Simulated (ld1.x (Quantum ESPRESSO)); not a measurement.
**V: generating and testing an ultrasoft potential**

Do these settings give a usable potential? It is generated, then checked for transferability, scattering, ghosts and hardness.

The numbers are computed with ld1.x (Quantum ESPRESSO) 7.5 (PBE, scalar-relativistic, spin-unpolarised reference atom).

## 1. The design

Typed settings, in words:

```json
{
  "element": "vanadium (V, Z = 23)",
  "type": "ultrasoft",
  "frozen core": "[Ar]",
  "valence charge": "5",
  "reference configuration": "3d3 4s2 4p0",
  "partial waves": "4s (bound): rcut 2.50, rcutus 2.65 bohr; 4s channel at 2.25 Ry: rcut 2.50, rcutus 2.65 bohr; 4p (bound, empty): rcut 2.95, rcutus 4.10 bohr; 4p channel at 1.1 Ry: rcut 2.95, rcutus 4.10 bohr; 3d (bound): rcut 1.60, rcutus 2.20 bohr; 3d channel at 1.9 Ry: rcut 1.60, rcutus 2.20 bohr; 4f channel at -0.05 Ry: rcut 4.00, rcutus 4.25 bohr",
  "local potential": "all-electron potential smoothed inside 3.05 bohr (lloc = -1)",
  "core correction": "not asked for",
  "augmentation charge": "PSQ, radius 1.15 bohr"
}
```

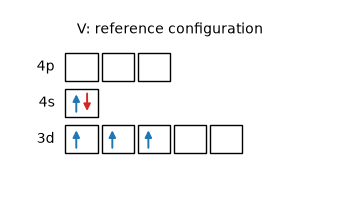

The outer shells as boxes. The arrows follow Hund's rule for the drawing; the calculation itself is spin-unpolarised.

An earlier all-electron run gives the scale for the radii.

All-electron outer shells of the reference configuration (PBE, scalar-relativistic, ld1.x):

```csv
shell,level (eV),outermost node (bohr),outermost maximum (bohr)
3s,-70.24,0.38,0.82
3p,-44.04,0.35,0.84
3d,-5.16,–,0.90
4s,-4.70,1.17,2.76
4p,-1.44,1.30,3.63
```

## 2. Generation

V.in reads:

```
 &input
   title='V', zed=23., rel=1, dft='PBE', iswitch=3,
   config='[Ar] 3d3 4s2 4p0 4f-2',
   nld=4, rlderiv=4.60, eminld=-2.0, emaxld=5.0, deld=0.02
 /
 &inputp
   pseudotype=3, tm=.true., lloc=-1, rcloc=3.05,
   nlcc=.false.,
   which_augfun='PSQ', rmatch_augfun=1.15,
   file_pseudopw='V.UPF', file_wfcaegen='ae.wfc', file_wfcncgen='nc.wfc', file_beta='beta', file_chi='chi', file_wfcusgen='us.wfc'
 /
7
4S  1  0   2.00   0.00  2.50  2.65  0.0
4S  1  0   0.00   2.25  2.50  2.65  0.0
4P  2  1   0.00   0.00  2.95  4.10  0.0
4P  2  1   0.00   1.10  2.95  4.10  0.0
3D  3  2   3.00   0.00  1.60  2.20  0.0
3D  3  2   0.00   1.90  1.60  2.20  0.0
4F  4  3  -2.00  -0.05  4.00  4.25  0.0
 &test
   configts(1)='3d3 4s2 4p0'
 /
```

Started as:

```console
$ ld1.x < V.in > V.out
```

The output, V.out (without the banner and most projector matrices):

```text
     Program LD1 v.7.5

     !!!!!!!!!!!!!!!!!!! WARNING !!!!!!!!!!!!!!!!!!!!!!!
     Message from routine ld1_readin:
     US requires at least two energies per channel 4F
     !!!!!!!!!!!!!!!!!!!!!!!!!!!!!!!!!!!!!!!!!!!!!!!!!!!
     --------------------------- All-electron run ----------------------------

     V
     scalar relativistic calculation

     atomic number is 23.00
     dft =PBE   lsd =0 sic =0 latt =0  beta=0.20 tr2=1.0E-14
     Exchange-correlation= PBE
                           (   1   4   3   4   0   0   0)
     mesh =1181 r(mesh) = 100.93793 a.u. xmin = -7.00 dx = 0.01250
     1 Ry =  13.60569312 eV, c = 137.03599908

     n l     nl                  e(Ry)          e(Ha)          e(eV)
     1 0     1S 1( 2.00)      -394.2962      -197.1481     -5364.6728
     2 0     2S 1( 2.00)       -44.2933       -22.1466      -602.6404
     2 1     2P 1( 6.00)       -36.9815       -18.4907      -503.1587
     3 0     3S 1( 2.00)        -5.1622        -2.5811       -70.2352
     3 1     3P 1( 6.00)        -3.2370        -1.6185       -44.0412
     3 2     3D 1( 3.00)        -0.3796        -0.1898        -5.1645
     4 0     4S 1( 2.00)        -0.3456        -0.1728        -4.7020
     4 1     4P 1( 0.00)        -0.1061        -0.0531        -1.4439

     final scf error:  5.2E-15 reached in  29 iterations

     Etot =   -1898.012815 Ry,    -949.006408 Ha,  -25823.779905 eV

     Ekin =    1915.596250 Ry,     957.798125 Ha,   26063.014723 eV
     Encl =   -4517.437358 Ry,   -2258.718679 Ha,  -61462.866401 eV
     Eh   =     794.052679 Ry,     397.026339 Ha,   10803.637071 eV
     Exc  =     -90.224385 Ry,     -45.112193 Ha,   -1227.565299 eV

     normalization and overlap integrals

     s(1S/1S) =  1.000000  <r> =   0.0664  <r2> =    0.0059  r(max) =   0.0435
     s(2S/2S) =  1.000000  <r> =   0.3082  <r2> =    0.1123  r(max) =   0.2565
     s(2P/2P) =  1.000000  <r> =   0.2741  <r2> =    0.0926  r(max) =   0.2074
     s(3S/3S) =  1.000000  <r> =   0.9484  <r2> =    1.0380  r(max) =   0.8204
     s(3P/3P) =  1.000000  <r> =   1.0166  <r2> =    1.2187  r(max) =   0.8411
     s(3D/3D) =  1.000000  <r> =   1.4490  <r2> =    2.8547  r(max) =   0.8954
     s(4S/4S) =  1.000000  <r> =   3.3503  <r2> =   12.9900  r(max) =   2.7580
     s(4P/4P) =  1.000000  <r> =   4.7239  <r2> =   26.4989  r(max) =   3.6310

     ------------------------ End of All-electron run ------------------------

     --------------------- Generating US pseudopotential ---------------------

      Generating local potential from pseudized AE potential:
      Matching radius rcloc =   3.0500

      Local pseudo, rcloc= 3.048 Estimated cut-off energy=     2.58 Ry
      Wfc-us  4S rcutus= 2.623  Estimated cut-off energy=     6.35 Ry
      Wfc-us  4S rcutus= 2.623  Estimated cut-off energy=    12.03 Ry
      Wfc-us  4P rcutus= 4.114  Estimated cut-off energy=     4.50 Ry
      Wfc-us  4P rcutus= 4.114  Estimated cut-off energy=     9.18 Ry
      Wfc-us  3D rcutus= 2.202  Estimated cut-off energy=    24.04 Ry
      Wfc-us  3D rcutus= 2.202  Estimated cut-off energy=    21.33 Ry
      Wfc-us  4F rcutus= 4.219  Estimated cut-off energy=     7.74 Ry

     Q pseudized with Bessel functions
     Expected ecutrho=     367.1679 due to l1=  3   l2=  3

     ------------------- End of pseudopotential generation -------------------

     [... the all-electron block is printed once more ...]


     Computing logarithmic derivative in   4.57577
     Computing logarithmic derivative in   4.57577
     Computing the partial wave expansion
     R is outside the sphere for l=    0 j= 0.00
     R is outside the sphere for l=    0 j= 0.00
     R is outside the sphere for l=    1 j= 0.00
     R is outside the sphere for l=    1 j= 0.00
     R is outside the sphere for l=    2 j= 0.00
     R is outside the sphere for l=    2 j= 0.00
     R is outside the sphere for l=    3 j= 0.00

     ---------------------- Testing the pseudopotential ----------------------

     V
     scalar relativistic calculation

     atomic number is 23.00   valence charge is  5.00
     dft =PBE   lsd =0 sic =0 latt =0  beta=0.20 tr2=1.0E-14
     mesh =1181 r(mesh) = 100.93793 xmin = -7.00 dx = 0.01250

     n l     nl             e AE (Ry)        e PS (Ry)    De AE-PS (Ry)
     3 2     3D   1( 3.00)       -0.37958       -0.37958        0.00000
     1 0     4S   1( 2.00)       -0.34559       -0.34559        0.00000
     2 1     4P   1( 0.00)       -0.10613       -0.10613        0.00000

     eps = 5.6E-18  iter =  4

     Etot =   -1898.012815 Ry,    -949.006408 Ha,  -25823.779905 eV
     Etotps =   -11.945482 Ry,      -5.972741 Ha,    -162.526569 eV

     Ekin =       5.433565 Ry,       2.716783 Ha,      73.927421 eV
     Encl =     -25.169261 Ry,     -12.584631 Ha,    -342.445247 eV
     Ehrt =      11.033694 Ry,       5.516847 Ha,     150.121061 eV
     Ecxc =      -3.135638 Ry,      -1.567819 Ha,     -42.662535 eV
     Epseu=      -0.107842 Ry,      -0.053921 Ha,      -1.467270 eV

     ---------------------- End of pseudopotential test ----------------------
```

Wall time 1.6 s (1 thread of Neoverse-V1, shared host). This counts the later configuration tests of the new file too.

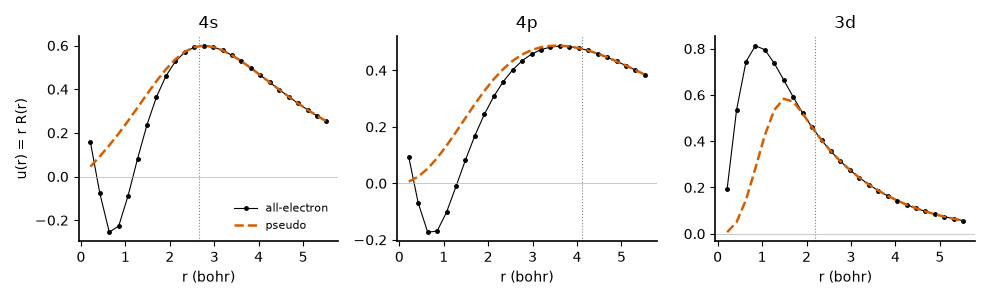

All-electron and pseudo partial waves (4s, 4p, 3d), with the matching radii dotted. The curves join 26 sampled radii, too few to resolve the innermost nodes.

## 3. Transferability test

V.test.in reads:

```
 &input
   title='V', zed=23., rel=1, dft='PBE', iswitch=2,
   config='[Ar] 3d3 4s2 4p0 4f-2'
 /
 &test
   file_pseudo='V.UPF', nconf=8,
   configts(1)='3d3 4s2 4p0',
   configts(2)='3d3 4s1 4p0',
   configts(3)='3d3 4s0 4p0',
   configts(4)='3d2 4s0 4p0',
   configts(5)='3d2 4s2 4p0',
   configts(6)='3d3 4s0 4p2',
   configts(7)='3d3 4s1 4p1',
   configts(8)='3d4 4s1 4p0'
 /
```

Started as:

```console
$ ld1.x < V.test.in > V.test.out
```

V.test.out, the pseudopotential blocks, each with the warnings that came before it:

```text
     ---------------------- Testing the pseudopotential ----------------------

     V
     scalar relativistic calculation

     atomic number is 23.00   valence charge is  5.00
     dft =PBE   lsd =0 sic =0 latt =0  beta=0.20 tr2=1.0E-14
     mesh =1181 r(mesh) = 100.93793 xmin = -7.00 dx = 0.01250

     n l     nl             e AE (Ry)        e PS (Ry)    De AE-PS (Ry)
     3 2     3D   1( 3.00)       -0.37958       -0.37958        0.00000
     1 0     4S   1( 2.00)       -0.34559       -0.34559        0.00000
     2 1     4P   1( 0.00)       -0.10613       -0.10613        0.00000

     eps = 5.9E-18  iter =  4

     Etot =   -1898.012815 Ry,    -949.006408 Ha,  -25823.779905 eV
     Etotps =   -11.945482 Ry,      -5.972741 Ha,    -162.526569 eV

     Ekin =       5.433565 Ry,       2.716783 Ha,      73.927421 eV
     Encl =     -25.169261 Ry,     -12.584631 Ha,    -342.445247 eV
     Ehrt =      11.033694 Ry,       5.516847 Ha,     150.121061 eV
     Ecxc =      -3.135638 Ry,      -1.567819 Ha,     -42.662535 eV
     Epseu=      -0.107842 Ry,      -0.053921 Ha,      -1.467270 eV

     ---------------------- End of pseudopotential test ----------------------

     ---------------------- Testing the pseudopotential ----------------------

     V
     scalar relativistic calculation

     atomic number is 23.00   valence charge is  5.00
     dft =PBE   lsd =0 sic =0 latt =0  beta=0.20 tr2=1.0E-14
     mesh =1181 r(mesh) = 100.93793 xmin = -7.00 dx = 0.01250

     n l     nl             e AE (Ry)        e PS (Ry)    De AE-PS (Ry)
     3 2     3D   1( 3.00)       -0.92848       -0.92950        0.00102
     1 0     4S   1( 1.00)       -0.80115       -0.79681       -0.00434
     2 1     4P   1( 0.00)       -0.50232       -0.50018       -0.00214

     eps = 7.5E-15  iter =  9

     Etot =   -1897.444328 Ry,    -948.722164 Ha,  -25816.045246 eV
     Etotps =   -11.378313 Ry,      -5.689157 Ha,    -154.809838 eV
     dEtot_ae =       0.568487 Ry
     dEtot_ps =       0.567169 Ry,   Delta E=       0.001318 Ry

     Ekin =       5.387761 Ry,       2.693880 Ha,      73.304222 eV
     Encl =     -22.344908 Ry,     -11.172454 Ha,    -304.017954 eV
     Ehrt =       8.606453 Ry,       4.303227 Ha,     117.096763 eV
     Ecxc =      -2.799450 Ry,      -1.399725 Ha,     -38.088453 eV
     Epseu=      -0.228170 Ry,      -0.114085 Ha,      -3.104415 eV

     ---------------------- End of pseudopotential test ----------------------

     ---------------------- Testing the pseudopotential ----------------------

     V
     scalar relativistic calculation

     atomic number is 23.00   valence charge is  5.00
     dft =PBE   lsd =0 sic =0 latt =0  beta=0.20 tr2=1.0E-14
     mesh =1181 r(mesh) = 100.93793 xmin = -7.00 dx = 0.01250

     n l     nl             e AE (Ry)        e PS (Ry)    De AE-PS (Ry)
     3 2     3D   1( 3.00)       -1.56677       -1.56024       -0.00653  !
     1 0     4S   1( 0.00)       -1.30829       -1.27691       -0.03138  !
     2 1     4P   1( 0.00)       -0.95286       -0.92985       -0.02301  !

     eps = 5.3E-15  iter =  9

     Etot =   -1896.393595 Ry,    -948.196797 Ha,  -25801.749288 eV
     Etotps =   -10.342631 Ry,      -5.171315 Ha,    -140.718662 eV
     dEtot_ae =       1.619221 Ry
     dEtot_ps =       1.602852 Ry,   Delta E=       0.016369 Ry

     Ekin =       5.195844 Ry,       2.597922 Ha,      70.693066 eV
     Encl =     -19.062067 Ry,      -9.531034 Ha,    -259.352634 eV
     Ehrt =       6.377319 Ry,       3.188660 Ha,      86.767847 eV
     Ecxc =      -2.477848 Ry,      -1.238924 Ha,     -33.712845 eV
     Epseu=      -0.375879 Ry,      -0.187940 Ha,      -5.114096 eV

     ---------------------- End of pseudopotential test ----------------------

     Warning: n=3, l=2 expected 0 nodes, found 1
     ---------------------- Testing the pseudopotential ----------------------

     V
     scalar relativistic calculation

     atomic number is 23.00   valence charge is  5.00
     dft =PBE   lsd =0 sic =0 latt =0  beta=0.20 tr2=1.0E-14
     mesh =1181 r(mesh) = 100.93793 xmin = -7.00 dx = 0.01250

     n l     nl             e AE (Ry)        e PS (Ry)    De AE-PS (Ry)
     3 2     3D   1( 2.00)       -2.71620       -2.74873        0.03253  !
     1 0     4S   1( 0.00)       -2.04038       -2.00172       -0.03866  !
     2 1     4P   1( 0.00)       -1.60409       -1.58041       -0.02369  !

     eps = 1.2E-16  iter =  7

     Etot =   -1894.269646 Ry,    -947.134823 Ha,  -25772.851498 eV
     Etotps =    -8.208203 Ry,      -4.104101 Ha,    -111.678286 eV
     dEtot_ae =       3.743169 Ry
     dEtot_ps =       3.737280 Ry,   Delta E=       0.005889 Ry

     Ekin =       3.210929 Ry,       1.605464 Ha,      43.686908 eV
     Encl =     -13.283649 Ry,      -6.641824 Ha,    -180.733249 eV
     Ehrt =       3.178649 Ry,       1.589325 Ha,      43.247723 eV
     Ecxc =      -1.639601 Ry,      -0.819801 Ha,     -22.307910 eV
     Epseu=       0.325470 Ry,       0.162735 Ha,       4.428241 eV

     ---------------------- End of pseudopotential test ----------------------

     ---------------------- Testing the pseudopotential ----------------------

     V
     scalar relativistic calculation

     atomic number is 23.00   valence charge is  5.00
     dft =PBE   lsd =0 sic =0 latt =0  beta=0.20 tr2=1.0E-14
     mesh =1181 r(mesh) = 100.93793 xmin = -7.00 dx = 0.01250

     n l     nl             e AE (Ry)        e PS (Ry)    De AE-PS (Ry)
     3 2     3D   1( 2.00)       -1.27950       -1.28694        0.00744  !
     1 0     4S   1( 2.00)       -0.91946       -0.92630        0.00684  !
     2 1     4P   1( 0.00)       -0.58514       -0.58870        0.00357

     eps = 4.3E-15  iter =  9

     Etot =   -1897.206208 Ry,    -948.603104 Ha,  -25812.805456 eV
     Etotps =   -11.135694 Ry,      -5.567847 Ha,    -151.508828 eV
     dEtot_ae =       0.806607 Ry
     dEtot_ps =       0.809789 Ry,   Delta E=      -0.003182 Ry

     Ekin =       3.888373 Ry,       1.944187 Ha,      52.904016 eV
     Encl =     -20.663533 Ry,     -10.331767 Ha,    -281.141692 eV
     Ehrt =       7.424627 Ry,       3.712313 Ha,     101.017195 eV
     Ecxc =      -2.461296 Ry,      -1.230648 Ha,     -33.487641 eV
     Epseu=       0.676136 Ry,       0.338068 Ha,       9.199293 eV

     ---------------------- End of pseudopotential test ----------------------

     ---------------------- Testing the pseudopotential ----------------------

     V
     scalar relativistic calculation

     atomic number is 23.00   valence charge is  5.00
     dft =PBE   lsd =0 sic =0 latt =0  beta=0.20 tr2=1.0E-14
     mesh =1181 r(mesh) = 100.93793 xmin = -7.00 dx = 0.01250

     n l     nl             e AE (Ry)        e PS (Ry)    De AE-PS (Ry)
     3 2     3D   1( 3.00)       -0.56504       -0.56688        0.00184
     1 0     4S   1( 0.00)       -0.45707       -0.45242       -0.00465
     2 1     4P   1( 2.00)       -0.19417       -0.19377       -0.00040

     eps = 1.9E-15  iter = 18

     Etot =   -1897.509003 Ry,    -948.754502 Ha,  -25816.925197 eV
     Etotps =   -11.445209 Ry,      -5.722605 Ha,    -155.720008 eV
     dEtot_ae =       0.503812 Ry
     dEtot_ps =       0.500273 Ry,   Delta E=       0.003539 Ry

     Ekin =       5.814395 Ry,       2.907197 Ha,      79.108870 eV
     Encl =     -24.133555 Ry,     -12.066778 Ha,    -328.353749 eV
     Ehrt =      10.228817 Ry,       5.114408 Ha,     139.170140 eV
     Ecxc =      -2.994819 Ry,      -1.497410 Ha,     -40.746591 eV
     Epseu=      -0.360046 Ry,      -0.180023 Ha,      -4.898678 eV

     ---------------------- End of pseudopotential test ----------------------

     ---------------------- Testing the pseudopotential ----------------------

     V
     scalar relativistic calculation

     atomic number is 23.00   valence charge is  5.00
     dft =PBE   lsd =0 sic =0 latt =0  beta=0.20 tr2=1.0E-14
     mesh =1181 r(mesh) = 100.93793 xmin = -7.00 dx = 0.01250

     n l     nl             e AE (Ry)        e PS (Ry)    De AE-PS (Ry)
     3 2     3D   1( 3.00)       -0.47760       -0.47893        0.00133
     1 0     4S   1( 1.00)       -0.40662       -0.40504       -0.00158
     2 1     4P   1( 1.00)       -0.15422       -0.15425        0.00004

     eps = 7.5E-15  iter = 14

     Etot =   -1897.766798 Ry,    -948.883399 Ha,  -25820.432679 eV
     Etotps =   -11.700176 Ry,      -5.850088 Ha,    -159.189004 eV
     dEtot_ae =       0.246017 Ry
     dEtot_ps =       0.245306 Ry,   Delta E=       0.000710 Ry

     Ekin =       5.611763 Ry,       2.805881 Ha,      76.351924 eV
     Encl =     -24.625356 Ry,     -12.312678 Ha,    -335.045035 eV
     Ehrt =      10.595140 Ry,       5.297570 Ha,     144.154222 eV
     Ecxc =      -3.052387 Ry,      -1.526194 Ha,     -41.529846 eV
     Epseu=      -0.229336 Ry,      -0.114668 Ha,      -3.120270 eV

     ---------------------- End of pseudopotential test ----------------------

     ---------------------- Testing the pseudopotential ----------------------

     V
     scalar relativistic calculation

     atomic number is 23.00   valence charge is  5.00
     dft =PBE   lsd =0 sic =0 latt =0  beta=0.20 tr2=1.0E-14
     mesh =1181 r(mesh) = 100.93793 xmin = -7.00 dx = 0.01250

     n l     nl             e AE (Ry)        e PS (Ry)    De AE-PS (Ry)
     3 2     3D   1( 4.00)       -0.17849       -0.17741       -0.00108
     1 0     4S   1( 1.00)       -0.28474       -0.28360       -0.00114
     2 1     4P   1( 0.00)       -0.07731       -0.07779        0.00049

     eps = 1.4E-15  iter = 10

     Etot =   -1897.969752 Ry,    -948.984876 Ha,  -25823.194002 eV
     Etotps =   -11.902316 Ry,      -5.951158 Ha,    -161.939253 eV
     dEtot_ae =       0.043063 Ry
     dEtot_ps =       0.043167 Ry,   Delta E=      -0.000104 Ry

     Ekin =       6.688342 Ry,       3.344171 Ha,      90.999528 eV
     Encl =     -26.242697 Ry,     -13.121349 Ha,    -357.050083 eV
     Ehrt =      11.889077 Ry,       5.944539 Ha,     161.759136 eV
     Ecxc =      -3.348099 Ry,      -1.674050 Ha,     -45.553208 eV
     Epseu=      -0.888939 Ry,      -0.444469 Ha,     -12.094626 eV

     ---------------------- End of pseudopotential test ----------------------
```

The tests as a table, with energies relative to 3d3 4s2 4p0. A star marks tests that logged a warning.

```tsv
valence configuration	charge	ΔE all-electron (eV)	error AE − PS (meV)
3d3 4s1 4p0	+1	7.735	+18
3d3 4s0 4p0	+2	22.031	+223
3d2 4s0 4p0 *	+3	50.928	+80
3d2 4s2 4p0	+1	10.974	-43
3d3 4s0 4p2	0	6.855	+48
3d3 4s1 4p1	0	3.347	+9.7
3d4 4s1 4p0	0	0.586	-1.4
```

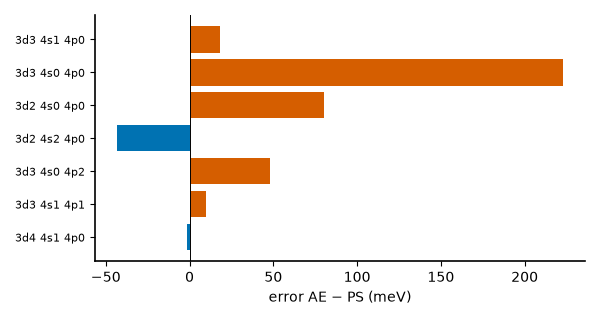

Error of the potential in each test configuration.

## 4. Scattering by logarithmic derivatives

Taken from the files of the generation run. The phase is arctan(r·u′/u) with u = r·R, unwrapped, with energies in Ry. A pole is an energy at which the radial function vanishes at the test radius. The pseudo phase is shifted by a multiple of π to meet the all-electron one at the reference energy. Levels narrower than the energy grid can be missing from the poles. Left out: f, where the overlap operator is not positive , so their phases aren't trusted. The last column is the largest difference on the grid between −1 and +1 Ry.

| channel | radius (bohr) | reference (Ry) | poles AE | poles PS | window around the reference with phases within 0.05 rad (Ry) | largest difference near zero (rad) |
| --- | --- | --- | --- | --- | --- | --- |
| s | 4.58 | -0.35 | -0.13, 2.10 | -0.13, 2.10 | below 3.6 | 0.004 |
| p | 4.58 | -0.11 | 0.31, 2.62 | 0.31, 2.38, 4.57 | below 2.5 | 0.001 |
| d | 4.58 | -0.38 | -0.36, 1.12, 3.52 | -0.36, 1.12, 3.52 | below 4.9 | 0.002 |

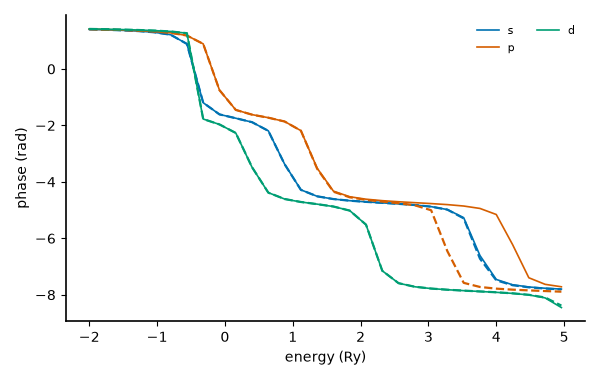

Phases by channel: all-electron solid, pseudo dashed.

## 5. Plane-wave convergence, by spherical Bessel functions

This step uses the generator's waves and projectors in a separate script. Basis: spherical Bessel functions vanishing at 20 bohr, q² up to the cutoff; potential fixed at the reference.

No cutoffs are read. The overlap operator is not positive in f (lowest eigenvalue -1.441), so the test is not defined there. The ghost test is not conclusive.

## 6. Outcome

```
                                                quantity                      value
                                                 cutoffs             not determined
                                            bound ghosts             not determined
                            largest test error (AE − PS)  +223 meV, for 3d3 4s0 4p0
largest phase difference near zero energy, channels read                  0.004 rad
         lowest eigenvalue of the overlap (Bessel basis)                 -1.441 (f)
               density cutoff estimated by the generator                     367 Ry
```

What this shows: The overlap operator is not positive definite in f, so a plane-wave run would break down once the basis is large enough. The worst unpolarised test, 3d3 4s0 4p0, is off by 223 meV on 22.0 eV; by total energies transferability rates as poor. No cutoffs are read. Ghosts could not be judged. Near zero energy the phases of the channels with partial waves that could be evaluated agree within 0.004 rad.
